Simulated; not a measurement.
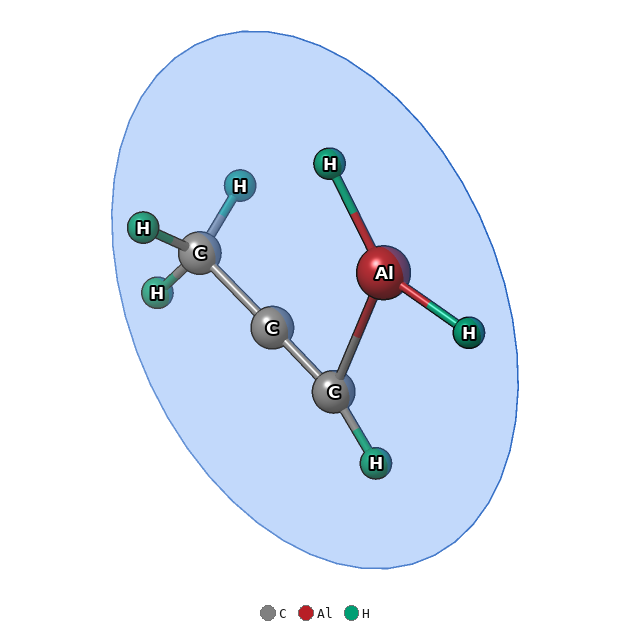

All proper rotation axes (lines) and mirror planes (discs) of the structure are drawn in. Atoms fade into the background with distance from the viewer. Charge +1, singlet. The geometry was computed by an optimisation with PBE0-D4/def2-TZVP. No frequency run is at hand to confirm it as a minimum.

**Name the symmetry elements and the point group.**

It has 1 mirror plane. Point group Cs. The group has 2 operations. The geometry is achiral, and symmetry allows a dipole moment.

Timing: the PBE0-D4/def2-TZVP run behind this (10 atoms in its input) took 2.8 min of wall time on 2 threads of Intel Xeon Platinum 8259CL. The host was shared with other jobs. The program was a development build.
